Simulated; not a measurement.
**Li3Si4: a trial structure relaxed**

The task: take a trial cell of Li3Si4 to zero force and stress.

Program: an electronic-structure code. Level of theory: DFT PBE, scalar-relativistic, plane waves, PAW. These are calculated values, not measurements.

## Step 1: The system as given

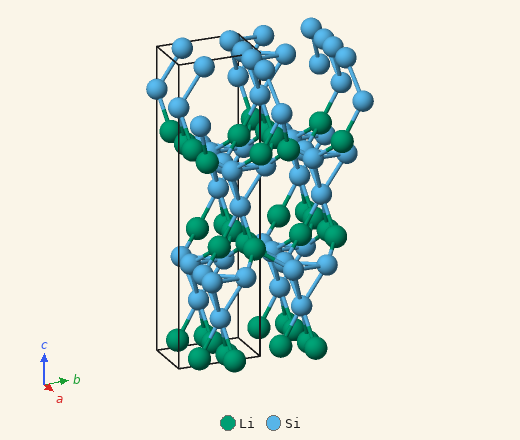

The starting structure, seen slightly off an axis (lithium teal, silicon blue). 2×2×1 cells are drawn. The cell drawn here is the conventional one.

Structure file:

```
Li Si
1.0
     2.58873    1.49461    4.89920
    -2.58873    1.49461    4.89920
     0.00000   -2.98921    4.89920
Li Si
3 4
Direct
  0.61573 0.95585 0.61573
  0.61573 0.61573 0.95585
  0.95585 0.61573 0.61573
  0.12907 0.71513 0.12907
  0.12907 0.12907 0.71513
  0.71513 0.12907 0.12907
  0.85936 0.85936 0.85936
```

The cell is invented: random cell by space group and Wyckoff sites (R3m, No. 160). Lengths come from tabulated atomic sizes and are only a guess.

## Step 2: A first look at the guess

input.yaml reads:

```yaml
crystal:
  lattice:
    - [2.58873207, 1.49460515, 4.89919684]
    - [-2.58873207, 1.49460515, 4.89919684]
    - [0.0, -2.98921031, 4.89919684]
  atoms:
    - { symbol: Li, position: [0.61573345, 0.95585076, 0.61573345] }
    - { symbol: Li, position: [0.61573345, 0.61573345, 0.95585076] }
    - { symbol: Li, position: [0.95585076, 0.61573345, 0.61573345] }
    - { symbol: Si, position: [0.12907087, 0.71512939, 0.12907087] }
    - { symbol: Si, position: [0.12907087, 0.12907087, 0.71512939] }
    - { symbol: Si, position: [0.71512939, 0.12907087, 0.12907087] }
    - { symbol: Si, position: [0.85935597, 0.85935597, 0.85935597] }
basis:
  ecutwfc: 420
kpoints:
  mp_grid: { grid: [6, 6, 6] }
hamiltonian:
  xc: pbe
scf:
  occupations: { method: gaussian, width: 0.1 }
  lower_state_search: "off"
output:
  forces: true
  stress: true
  eigenvalues: true
```

The run is started by

```
dft run input.yaml --threads 1 --pin off --max-ram 2560MiB --backend cpu --events-out ev --progress --plain --runs-dir out
```

What it wrote, shortened:

```text
Warning: RAYON_NUM_THREADS=1 ignored (pool sized by the plan → 1); use --threads N
[...]
Pseudopotentials: kind: paw
Pseudopotential: Li, paw, valence charge 3, recommended cutoff 420 eV (normal), Li.paw
Pseudopotential: Si, paw, valence charge 4, recommended cutoff 420 eV (normal), Si.paw
Functional definition: PBE
[...]
Crystal: 7 atoms, lattice volume = 113.734 Å³
Basis set: ecut = 420 eV, 2213 PW (Γ), exchange–correlation on 80×80×80 points (8 copies of the dense FFT grid, shifted against one another)
Bands: 20, of which v1, the nominal top of the filled ones, is band 13 counted from 1 (12 counted from 0)
Symmetry: 6 space group operations
Space group: R3m (ITA 160), of the structure as read, at distance tolerance 4.8e-5 Å
k-points: 32 of 216 (time reversal used)
[...]
SCF iter   1: F=—  HF=-3148.895133 eV  |F-HF|=—  |Δ(HF+E_count)|=         —  Δρ=5.36e-3  dr2=8.00e-2  ethr=1.77e-3  ⟨swp⟩=9.1  Hψ=4415  notcnv=0
[...]
SCF iter   7: F=-3148.884836 eV  HF=-3148.884836 eV  |F-HF|=5.43e-9  |Δ(HF+E_count)|=   2.02e-7  Δρ=2.59e-6  dr2=1.55e-8  ethr=4.00e-10  ⟨swp⟩=10.9  Hψ=3450  notcnv=0
[...]
SCF converged after 7 iterations
Free energy (F): -3148.884836 eV
[...]
E sigma→0 (E₀):  -3148.880675 eV
Entropy (-TS):   -0.008321 eV (-1.189 meV/atom)
Fermi energy:    4.724707 eV
[...]
--- Forces (eV/Å), atoms counted from 1 ---
  atom   1  Li    -2.48282102     1.43345739     0.66383251
  atom   2  Li    -0.00000000    -2.86691477     0.66383251
  atom   3  Li     2.48282102     1.43345739     0.66383251
  atom   4  Si     3.87961085    -2.23989437    -1.59983983
  atom   5  Si     0.00000000     4.47978874    -1.59983983
  atom   6  Si    -3.87961085    -2.23989437    -1.59983983
  atom   7  Si    -0.00000000    -0.00000000     2.80789974
[...]
--- Stress (GPa, compression-positive) ---
       33.492957       0.000000      -0.000000
        0.000000      33.492957       0.000000
       -0.000000       0.000000      20.321140
  P = ⅓ Tr σ = 29.1024 GPa (291.024 kbar)
--- Band table (eV; the first three rows and the last of 32) ---
  k-point 0: bands = ["-42.3407", "-41.6851", "-41.6851", "-7.8196", "-1.8419", "-0.6648", "-0.6648", "-0.1135", "1.2751", "2.7591", "2.7591", "3.7079", "3.7079", "5.1955", "8.1213", "8.1213", "8.1412", "8.8161", "11.9841", "11.9841"]
[...]
```

Wall time 6.4 s (1 thread of Intel Xeon at 2.80GHz (Skylake/Cascade Lake), shared host); peak memory 0.41 GiB.

The probe gives pressure 29.1 GPa, largest force 4.76 eV/Å, gap on this mesh none (metal). A guess like this is first relaxed loosely on the coarse mesh.

## Step 3: A loose first relaxation

input.yaml: that of step 2 with these lines changed.

```diff
@@ -26 +26,6 @@
   eigenvalues: true
+relax:
+  adjacent_minimum: "off"
+  f_tol: 0.04
+  max_steps: 70
+  cell: { stress_tol: 0.4 }
```

The run is started by

```
dft run input.yaml --threads 1 --pin off --max-ram 2560MiB --backend cpu --events-out ev --progress --plain --runs-dir out
```

What it wrote:

```text
Warning: RAYON_NUM_THREADS=1 ignored (pool sized by the plan → 1); use --threads N
Engine: dft, x86_64-unknown-linux-gnu
[... 4 set-up lines as earlier in the session ...]
  parameter kappa = 0.804
  parameter beta = 0.06672455060314922
  exchange = pbe_x(kappa = kappa, mu = beta*pi^2/3)
  correlation = pbe_c(beta = beta)
Crystal: 7 atoms, lattice volume = 113.734 Å³
Basis set: ecut = 420 eV, 2213 PW (Γ), exchange–correlation on 80×80×80 points (8 copies of the dense FFT grid, shifted against one another)
Bands: 20, of which v1, the nominal top of the filled ones, is band 13 counted from 1 (12 counted from 0)
[... 2 set-up lines as earlier in the session ...]
k-points: 32 of 216 (time reversal used)
Non-local potential: Li, projectors of the file, l = 0: 3, l = 1: 2, l = 2: 1
Non-local potential: Si, projectors of the file, l = 0: 2, l = 1: 2, l = 2: 2
PAW form: soft (Blöchl's): semilocal exchange-correlation on the pseudo side does not see the compensation charge
PAW one-centre angular grid: Li, 110 points (default); XC on 64 Gauss nodes
PAW one-centre angular grid: Si, 110 points (default); XC on 64 Gauss nodes
Initial density: superposition of atomic densities (neutral atoms: chi_scale 0, normalization atom), corrected by the library's trained network
Initial wavefunctions: pseudopotential atomic-orbital guess
Functional: x = pbe(κ = 0.804, μ = 0.2195149727645171), c = pbe(β = 0.06672455060314922)
SCF iter   1: F=—  HF=-3148.895129 eV  |F-HF|=—  |Δ(HF+E_count)|=         —  Δρ=5.36e-3  dr2=8.00e-2  ethr=1.77e-3  ⟨swp⟩=9.1  Hψ=4415  notcnv=0
preconditioner: auto → LDOS  [metal: Δε(μ)=0.047 eV  Ē_g=8.050 eV  σ=0.100 eV  W_gap=0.25  n_scr=14 (ndim 8)  ℏωp=15.2 eV  f_vac=0.026  D(μ)=1.80/eV (n_scr^D=14)  β→1.0]
SCF iter   2: F=—  HF=-3148.887086 eV  |F-HF|=—  |Δ(HF+E_count)|=   8.04e-3  Δρ=2.60e-3  dr2=1.54e-2  ethr=3.20e-4  ⟨swp⟩=2.1  Hψ=1261  notcnv=0  defer=53
SCF iter   3: F=—  HF=-3148.885881 eV  |F-HF|=—  |Δ(HF+E_count)|=   1.21e-3  Δρ=1.11e-3  dr2=4.43e-3  ethr=6.15e-5  ⟨swp⟩=2.0  Hψ=855  notcnv=0  defer=53
SCF iter   4: F=—  HF=-3148.884932 eV  |F-HF|=—  |Δ(HF+E_count)|=   9.49e-4  Δρ=3.45e-4  dr2=4.05e-4  ethr=1.77e-5  ⟨swp⟩=2.3  Hψ=789  notcnv=0  defer=53
SCF iter   5: F=—  HF=-3148.884847 eV  |F-HF|=—  |Δ(HF+E_count)|=   8.42e-5  Δρ=6.94e-5  dr2=1.73e-5  ethr=1.62e-6  ⟨swp⟩=2.2  Hψ=809  notcnv=0  defer=53
SCF iter   6: F=—  HF=-3148.884835 eV  |F-HF|=—  |Δ(HF+E_count)|=   1.21e-5  Δρ=1.45e-5  dr2=3.45e-7  ethr=6.92e-8  ⟨swp⟩=2.0  Hψ=855  notcnv=0  defer=53
SCF iter   7: F=-3148.884836 eV  HF=-3148.884836 eV  |F-HF|=5.49e-9  |Δ(HF+E_count)|=   2.02e-7  Δρ=2.60e-6  dr2=1.56e-8  ethr=4.00e-10  ⟨swp⟩=10.9  Hψ=3426  notcnv=0
SCF 1 converged in 7 iterations: F = -3148.884836 eV  dr2 = 1.56e-8
relax step   1: F+E_penalty+E_count = -3148.88483560 eV  Δ(F+E_penalty+E_count) = +0.000e0 eV  max|allowed force component| = 4.480e0 eV/Å  Δτ_max = 0.0000 Å  P = +29.102 GPa  Ω = 113.734 Å³  (7 SCF iters, dr2 threshold 1.00e-7 eV, accepted)
Crystal: 7 atoms, lattice volume = 126.928 Å³
Basis set: ecut = 420 eV, 2429 PW (Γ), exchange–correlation on 80×80×80 points (8 copies of the dense FFT grid, shifted against one another)
Initial density: handed on by an earlier stage of this run
Initial wavefunctions: those handed on with the density
iter 1 solved again at ethr=1.73e-3 eV; its pass at ethr=3.10e-3 eV (dr2=4.33e-1 eV) is discarded
SCF iter   1: F=—  HF=-3151.977370 eV  |F-HF|=—  |Δ(HF+E_count)|=         —  Δρ=1.16e-2  dr2=4.38e-1  ethr=1.73e-3  ⟨swp⟩=1.0  Hψ=4271  notcnv=0
preconditioner: auto → none  [insulator: Δε(μ)=0.425 eV  Ē_g=7.645 eV  σ=0.100 eV  W_gap=1.00  n_scr=14 (ndim 8)  ℏωp=14.4 eV  f_vac=0.054  D(μ)=0.01/eV (n_scr^D=0)  ε∞_Penn≈4.5]
SCF iter   2: F=—  HF=-3151.844422 eV  |F-HF|=—  |Δ(HF+E_count)|=   1.33e-1  Δρ=4.10e-3  dr2=4.45e-2  ethr=1.73e-3  ⟨swp⟩=2.9  Hψ=1267  notcnv=0  defer=1
SCF iter   3: F=—  HF=-3151.835126 eV  |F-HF|=—  |Δ(HF+E_count)|=   9.30e-3  Δρ=1.82e-3  dr2=5.11e-3  ethr=1.78e-4  ⟨swp⟩=2.0  Hψ=890  notcnv=0  defer=3
SCF iter   4: F=—  HF=-3151.835098 eV  |F-HF|=—  |Δ(HF+E_count)|=   2.81e-5  Δρ=8.38e-4  dr2=1.35e-3  ethr=2.04e-5  ⟨swp⟩=2.2  Hψ=897  notcnv=0  defer=3
SCF iter   5: F=—  HF=-3151.835045 eV  |F-HF|=—  |Δ(HF+E_count)|=   5.33e-5  Δρ=2.63e-4  dr2=6.91e-5  ethr=5.41e-6  ⟨swp⟩=2.4  Hψ=943  notcnv=0  defer=3
SCF iter   6: F=—  HF=-3151.835099 eV  |F-HF|=—  |Δ(HF+E_count)|=   5.45e-5  Δρ=4.36e-5  dr2=2.39e-6  ethr=2.76e-7  ⟨swp⟩=2.3  Hψ=993  notcnv=0  defer=3
SCF iter   7: F=-3151.835104 eV  HF=-3151.835104 eV  |F-HF|=4.30e-8  |Δ(HF+E_count)|=   4.34e-6  Δρ=1.10e-5  dr2=3.29e-7  ethr=2.80e-9  ⟨swp⟩=8.6  Hψ=3528  notcnv=0
SCF 2 converged in 7 iterations: F = -3151.835104 eV  dr2 = 3.29e-7
relax step   2: F+E_penalty+E_count = -3151.83510358 eV  Δ(F+E_penalty+E_count) = -2.950e0 eV  max|allowed force component| = 2.741e0 eV/Å  Δτ_max = 0.0896 Å  P = +15.412 GPa  Ω = 126.928 Å³  energy of the carried Pulay correction = -1.381e-3 eV  (7 SCF iters, dr2 threshold 7.00e-7 eV, accepted)
Crystal: 7 atoms, lattice volume = 137.967 Å³
Basis set: ecut = 420 eV, 2693 PW (Γ), exchange–correlation on 80×80×80 points (8 copies of the dense FFT grid, shifted against one another)
iter 1 solved again at ethr=1.72e-3 eV; its pass at ethr=3.10e-3 eV (dr2=4.29e-1 eV) is discarded
SCF iter   1: F=—  HF=-3154.337163 eV  |F-HF|=—  |Δ(HF+E_count)|=         —  Δρ=1.18e-2  dr2=4.31e-1  ethr=1.72e-3  ⟨swp⟩=1.0  Hψ=4545  notcnv=0
preconditioner: auto → Resta (q_TF=auto, 2.052 Å⁻¹)  ε∞=4.5  [insulator: Δε(μ)=0.501 eV  Ē_g=7.373 eV  σ=0.100 eV  W_gap=1.00  n_scr=20 (ndim 8)  ℏωp=13.8 eV  f_vac=0.039  D(μ)=0.00/eV (n_scr^D=0)  ε∞_Penn≈4.5]
SCF iter   2: F=—  HF=-3154.234094 eV  |F-HF|=—  |Δ(HF+E_count)|=   1.03e-1  Δρ=5.91e-3  dr2=9.52e-2  ethr=1.72e-3  ⟨swp⟩=2.0  Hψ=793  notcnv=0
SCF iter   3: F=—  HF=-3154.213062 eV  |F-HF|=—  |Δ(HF+E_count)|=   2.10e-2  Δρ=9.37e-4  dr2=2.20e-3  ethr=3.81e-4  ⟨swp⟩=2.1  Hψ=1108  notcnv=0
SCF iter   4: F=—  HF=-3154.213684 eV  |F-HF|=—  |Δ(HF+E_count)|=   6.22e-4  Δρ=2.40e-4  dr2=2.46e-4  ethr=8.79e-6  ⟨swp⟩=2.4  Hψ=958  notcnv=0
SCF iter   5: F=—  HF=-3154.213856 eV  |F-HF|=—  |Δ(HF+E_count)|=   1.72e-4  Δρ=8.98e-5  dr2=2.60e-5  ethr=9.83e-7  ⟨swp⟩=2.1  Hψ=896  notcnv=0
SCF iter   6: F=—  HF=-3154.213904 eV  |F-HF|=—  |Δ(HF+E_count)|=   4.79e-5  Δρ=3.08e-5  dr2=3.00e-6  ethr=1.04e-7  ⟨swp⟩=2.0  Hψ=902  notcnv=0
SCF iter   7: F=-3154.213910 eV  HF=-3154.213909 eV  |F-HF|=2.34e-7  |Δ(HF+E_count)|=   5.59e-6  Δρ=6.58e-6  dr2=1.28e-7  ethr=2.80e-9  ⟨swp⟩=7.9  Hψ=3419  notcnv=0
SCF 3 converged in 7 iterations: F = -3154.213910 eV  dr2 = 1.28e-7
relax step   3: F+E_penalty+E_count = -3154.21390969 eV  Δ(F+E_penalty+E_count) = -2.379e0 eV  max|allowed force component| = 1.494e0 eV/Å  Δτ_max = 0.1729 Å  P = +7.057 GPa  Ω = 137.967 Å³  energy of the carried Pulay correction = -2.426e-3 eV  (7 SCF iters, dr2 threshold 7.00e-7 eV, accepted)
[... 12 lines left out ...]
relax step   4: F+E_penalty+E_count = -3155.17116769 eV  Δ(F+E_penalty+E_count) = -9.573e-1 eV  max|allowed force component| = 9.157e-1 eV/Å  Δτ_max = 0.1807 Å  P = +2.196 GPa  Ω = 144.867 Å³  energy of the carried Pulay correction = -3.035e-3 eV  (7 SCF iters, dr2 threshold 7.00e-7 eV, accepted)
[... 13 lines left out ...]
relax step   5: F+E_penalty+E_count = -3155.57233682 eV  Δ(F+E_penalty+E_count) = -4.012e-1 eV  max|allowed force component| = 3.641e-1 eV/Å  Δτ_max = 0.2000 Å  P = +1.634 GPa  Ω = 142.737 Å³  energy of the carried Pulay correction = -2.850e-3 eV  (8 SCF iters, dr2 threshold 7.00e-7 eV, accepted)
[... 13 lines left out ...]
relax step   6: F+E_penalty+E_count = -3155.64046251 eV  Δ(F+E_penalty+E_count) = -6.813e-2 eV  max|allowed force component| = 5.146e-1 eV/Å  Δτ_max = 0.1135 Å  P = -0.897 GPa  Ω = 154.804 Å³  energy of the carried Pulay correction = -3.857e-3 eV  (7 SCF iters, dr2 threshold 7.00e-7 eV, accepted)
[... 11 lines left out ...]
relax step   7: F+E_penalty+E_count = -3155.65793323 eV  Δ(F+E_penalty+E_count) = -1.747e-2 eV  max|allowed force component| = 2.766e-1 eV/Å  Δτ_max = 0.0237 Å  P = +0.024 GPa  Ω = 151.955 Å³  energy of the carried Pulay correction = -3.628e-3 eV  (6 SCF iters, dr2 threshold 7.00e-7 eV, accepted)
[... 11 lines left out ...]
relax step   8: F+E_penalty+E_count = -3155.66199858 eV  Δ(F+E_penalty+E_count) = -4.065e-3 eV  max|allowed force component| = 7.079e-2 eV/Å  Δτ_max = 0.0242 Å  P = +0.079 GPa  Ω = 150.488 Å³  energy of the carried Pulay correction = -3.507e-3 eV  (6 SCF iters, dr2 threshold 7.00e-7 eV, accepted)
[... 10 lines left out ...]
relax step   9: F+E_penalty+E_count = -3155.66240898 eV  Δ(F+E_penalty+E_count) = -4.104e-4 eV  max|allowed force component| = 3.158e-3 eV/Å  Δτ_max = 0.0074 Å  P = +0.011 GPa  Ω = 151.129 Å³  energy of the carried Pulay correction = -3.560e-3 eV  (5 SCF iters, dr2 threshold 3.13e-7 eV, accepted)
Basis set: ecut = 420 eV, 2971 PW (Γ), exchange–correlation on 90×90×90 points (8 copies of the dense FFT grid, shifted against one another)
Initial wavefunctions: pseudopotential atomic-orbital guess (no wavefunctions were taken with the density)
iter 1 solved again at ethr=5.42e-7 eV; its pass at ethr=3.10e-3 eV (dr2=1.36e-4 eV) is discarded
SCF iter   1: F=—  HF=-3155.671264 eV  |F-HF|=—  |Δ(HF+E_count)|=         —  Δρ=5.58e-4  dr2=3.91e-5  ethr=5.42e-7  ⟨swp⟩=2.9  Hψ=5304  notcnv=0
preconditioner: auto → Kerker (q_TF=auto, 2.021 Å⁻¹)  [metal: Δε(μ)=0.030 eV  Ē_g=7.001 eV  σ=0.100 eV  W_gap=0.17  n_scr=20 (ndim 8)  ℏωp=13.2 eV  f_vac=0.002  D(μ)=1.72/eV (n_scr^D=8)]
SCF iter   2: F=—  HF=-3155.676845 eV  |F-HF|=—  |Δ(HF+E_count)|=   5.58e-3  Δρ=2.84e-4  dr2=5.54e-6  ethr=1.56e-7  ⟨swp⟩=2.2  Hψ=939  notcnv=0
SCF iter   3: F=—  HF=-3155.678668 eV  |F-HF|=—  |Δ(HF+E_count)|=   1.82e-3  Δρ=4.40e-5  dr2=4.04e-7  ethr=2.21e-8  ⟨swp⟩=2.0  Hψ=1050  notcnv=0
SCF iter   4: F=—  HF=-3155.678722 eV  |F-HF|=—  |Δ(HF+E_count)|=   5.40e-5  Δρ=4.78e-6  dr2=1.27e-7  ethr=1.62e-9  ⟨swp⟩=2.0  Hψ=1046  notcnv=0
SCF iter   5: F=—  HF=-3155.678722 eV  |F-HF|=—  |Δ(HF+E_count)|=   6.81e-8  Δρ=2.35e-6  dr2=3.92e-8  ethr=5.09e-10  ⟨swp⟩=2.0  Hψ=813  notcnv=0
SCF iter   6: F=-3155.678722 eV  HF=-3155.678722 eV  |F-HF|=1.16e-9  |Δ(HF+E_count)|=   1.43e-8  Δρ=7.13e-7  dr2=3.32e-9  ethr=1.79e-11  ⟨swp⟩=3.2  Hψ=2328  notcnv=0
SCF 10 converged in 6 iterations: F = -3155.678722 eV  dr2 = 3.32e-9
relax step  10: F+E_penalty+E_count = -3155.67872202 eV  Δ(F+E_penalty+E_count) = -1.631e-2 eV  max|allowed force component| = 2.058e-3 eV/Å  Δτ_max = 0.0000 Å  P = +0.134 GPa  Ω = 151.129 Å³  stress off target by 1.81e-1 GPa  SCF on the basis re-selected at this cell (its energy is not comparable with the rows above)  (6 SCF iters)
basis re-selected at this cell: Δ(F+E_penalty+E_count) = -1.631e-2 eV, ΔP = +0.123 GPa vs the last step (what re-selecting the basis moved, of the pressure what is left beyond the Pulay correction that the steps carried, after the strain that the cell walked since its last selection, with what the two solves' SCF thresholds leave and, on support functions, any second-order correction that the steps lacked; it is no measure of the basis error at this ecutwfc). The dense FFT grid was sized anew with the basis: this SCF ran on 45×45×45 points, the steps before it on 40×40×40, so part of this shift can come from that change (see relax.cell in the input reference). This SCF's stress stands 1.81e-1 GPa from its target on what of the cell is left free (relax.cell.stress_tol is 4.00e-1 GPa) and its largest allowed force component is 2.06e-3 eV/Å (relax.f_tol is 4.00e-2 eV/Å): within both
SCF converged after 6 iterations
Free energy (F): -3155.678722 eV
Harris-Foulkes:  -3155.678722 eV  (|F-HF|=1.16e-9)
Internal energy: -3155.670080 eV  (E = F + TS)
E sigma→0 (E₀):  -3155.674401 eV
Entropy (-TS):   -0.008642 eV (-1.235 meV/atom)
Fermi energy:    3.338219 eV
--- Per-component energies (eV) ---
  E_band       = -277.272907
  E_kinetic    = 222.875274
  E_local      = -621.585893  (includes V_loc(G=0)·N_el)
  E_nonlocal   = 4.126553
  E_hartree    = 194.735500
  E_xc         = -250.571144
  E_vxc        = -225.170006  (∫ρ·V_xc dr)
  E_paw        = -2113.172897  (= ΣΔE_a)
  E_vpaw       = -46.990503  (= ΣTr[D̂ρ^β])
  E_aug_tail   = 0.000066  (compensation charges beyond the density's cutoff)
  E_ewald      = -592.077540
  E_smearing   = -0.008642  (= −TS)
  E_closure    = 0.000000  (closes the sum)
  Σ components = -3155.678722   (vs F -3155.678722, Δ=0.00e0)
--- Forces (eV/Å), atoms counted from 1 ---
  atom   1  Li    -0.00178227     0.00102900     0.00064656
  atom   2  Li    -0.00000000    -0.00205799     0.00064656
  atom   3  Li     0.00178227     0.00102900     0.00064656
  atom   4  Si     0.00129388    -0.00074702    -0.00039141
  atom   5  Si     0.00000000     0.00149404    -0.00039141
  atom   6  Si    -0.00129388    -0.00074702    -0.00039141
  atom   7  Si     0.00000000     0.00000000    -0.00070651
  max |Σ_I F_I| component: 5.89e-5 eV/Å
--- Stress (GPa, compression-positive) ---
        0.110804      -0.000000      -0.000000
       -0.000000       0.110804      -0.000000
       -0.000000      -0.000000       0.181397
  P = ⅓ Tr σ = 0.1343 GPa (1.343 kbar)
--- Band table (eV; the first three rows and the last of 32) ---
  k-point 0: bands = ["-43.1201", "-43.0953", "-43.0953", "-7.5280", "-4.1657", "-2.1647", "-2.1647", "-0.4036", "0.6349", "0.6349", "0.8765", "2.6387", "2.6387", "3.8672", "4.5476", "6.1048", "6.1048", "6.4625", "9.1854", "9.1854"]
  k-point 1: bands = ["-43.1188", "-43.0966", "-43.0953", "-7.4037", "-4.5794", "-2.2980", "-2.0527", "-0.2426", "0.6332", "0.9717", "0.9971", "2.4049", "2.6417", "3.8987", "5.0311", "6.3229", "6.4349", "7.1215", "7.8539", "8.0080"]
  k-point 2: bands = ["-43.1158", "-43.0997", "-43.0953", "-7.0586", "-5.3575", "-2.5139", "-1.8698", "-0.3270", "0.5760", "1.5600", "1.5632", "2.4957", "2.9340", "3.9087", "5.9757", "6.0840", "6.3544", "6.6233", "6.7780", "7.5840"]
  k-point 31: bands = ["-43.1201", "-43.0953", "-43.0953", "-7.4980", "-4.1858", "-2.2411", "-2.2411", "-1.0014", "0.6385", "0.6385", "1.2382", "3.3663", "3.3663", "4.0974", "6.1274", "6.2904", "6.2904", "6.5485", "6.5485", "7.2519"]
--- Relaxed structure (9 steps of the walk, 9 accepted, 1 SCFs on fresh bases) ---
  F+E_penalty+E_count = -3155.67872202 eV   max|allowed force component| = 2.058e-3 eV/Å   (the final SCF, on the basis selected at the relaxed cell)
  cell:  # Å, volume = 151.1291 Å³
    - [2.8177864110436004, 1.6268497410656513, 5.494666635767868]
    - [-2.8177864110436004, 1.6268497410656513, 5.494666635767868]
    - [-1.9576131474160505e-17, -3.253699487739025, 5.494666634107546]
  atoms:
    - { symbol: Li, position: [0.5921754400098599, 1.0734177621620076, 0.59217544000986] }
    - { symbol: Li, position: [0.59217544000986, 0.59217544000986, 1.0734177621620078] }
    - { symbol: Li, position: [1.0734177621620076, 0.5921754400098599, 0.59217544000986] }
    - { symbol: Si, position: [0.15121876961161784, 0.5867353674385859, 0.15121876961161776] }
    - { symbol: Si, position: [0.1512187696116178, 0.1512187696116178, 0.5867353674385861] }
    - { symbol: Si, position: [0.5867353674385859, 0.15121876961161784, 0.15121876961161776] }
    - { symbol: Si, position: [0.8730032111564507, 0.8730032111564507, 0.8730032111564509] }
```

Wall time 72 s (1 thread of Intel Xeon at 2.80GHz (Skylake/Cascade Lake), shared host); peak memory 0.47 GiB.

Step by step:

```csv
step,energy from step 1 (eV/cell),largest force component (eV/Å),pressure (GPa),volume (Å³)
1,0.0000,4.4798,29.10,113.73
2,-2.9503,2.7415,15.41,126.93
3,-5.3291,1.4940,7.06,137.97
4,-6.2863,0.9157,2.20,144.87
5,-6.6875,0.3641,1.63,142.74
6,-6.7556,0.5146,-0.90,154.80
7,-6.7731,0.2766,0.02,151.95
8,-6.7772,0.0708,0.08,150.49
9,-6.7776,0.0032,0.01,151.13
10,-6.7939,0.0021,0.13,151.13
```

Step 1 is the start. Step 10 repeats the geometry before it on a plane-wave basis chosen anew for that cell, so its energy need not be comparable with the rows above.

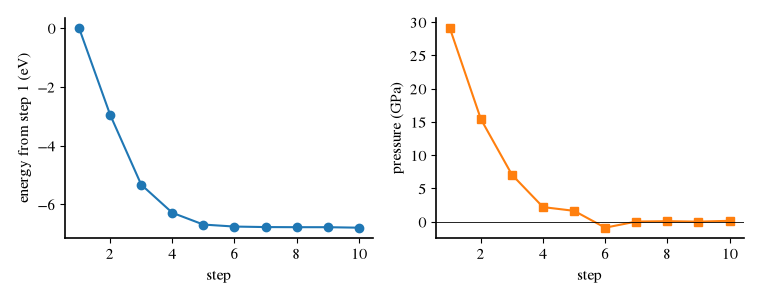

Energy and pressure along the relaxation.

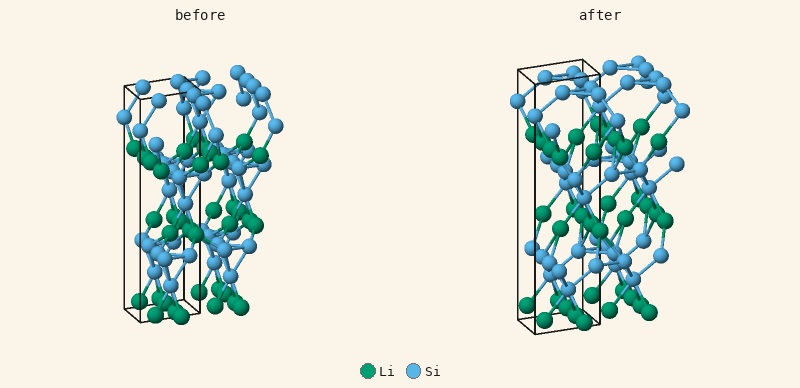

Before and after, at one scale.

Lengths and angles in the start's conventional setting:

|  | before | after | change |
| --- | --- | --- | --- |
| a (Å) | 5.177 | 5.636 | +8.8 % |
| b (Å) | 5.177 | 5.636 | +8.8 % |
| c (Å) | 14.698 | 16.484 | +12.2 % |
| volume (Å³/atom) | 16.25 | 21.59 | +32.9 % |
| shortest distance (Å) | 1.761 | 2.362 | +34.1 % |
| space group (0.01 Å) | R3m | R3m | same |

Forces and stress were held to the start's 6 operations: a distortion of lower symmetry was not tested.

[end of part 1 of 2]
